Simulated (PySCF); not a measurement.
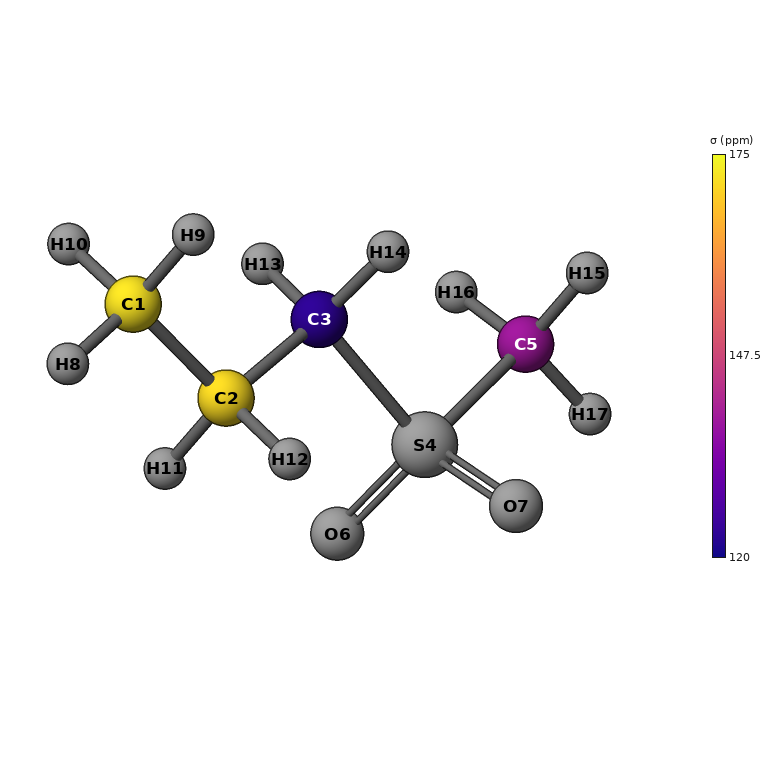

Atoms are coloured by their isotropic NMR shieldings (C only, the others grey). Geometry: an end point of a reaction path computed with GFN2-xTB. Level of theory: GIAO PBE0/pcSseg-1 NMR shielding, non-relativistic, gas phase (PySCF 2.14.0).

Give the isotropic NMR shieldings of the C atoms atom by atom.

| atom | σ (ppm) |
| --- | --- |
| C1 | 172.0 |
| C2 | 171.1 |
| C3 | 123.3 |
| C5 | 139.1 |

Run time: the PBE0/pcSseg-1 NMR shielding run behind this (17 atoms in its input) needed 53 s of wall time on one thread of Intel Xeon at 2.5 GHz, with a peak memory of 0.82 GiB. The host was shared, so the time is rough.
